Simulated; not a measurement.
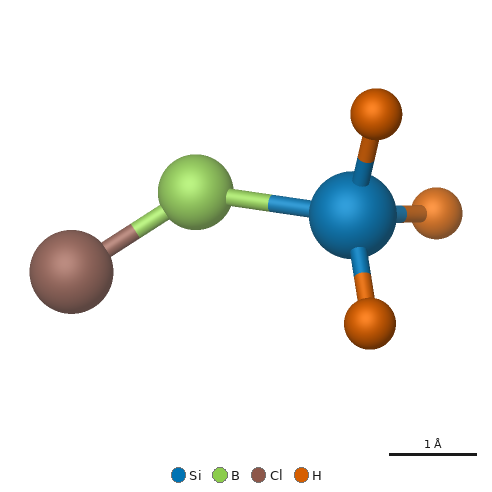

Ball-and-stick drawing of a structure. Every bond is drawn as one stick, whatever its order.

Charge 0, doublet. The geometry was computed by an optimisation with PBE0-D4/def2-TZVP. No frequency run is at hand to confirm it as a minimum.

**What is the molecular formula?**

BClH₃Si, 6 atoms: 1 boron, 1 chlorine, 3 hydrogen and 1 silicon.

**Count the bonded pairs by element.**

3 Si–H, 1 B–Si, 1 B–Cl. Sticks follow a distance rule.

**Which point group does it belong to?**

Cs.

**How many sets of symmetry-equivalent atoms are there?**

5: 1 Si, 1 B, 1 Cl, 1 H, 2 H.

Timing: a run of the PBE0-D4/def2-TZVP calculation behind this (6 atoms in its input) took 28 s on 2 threads of Arm Neoverse V2. The host was shared, so the time is rough. The program was a development build.
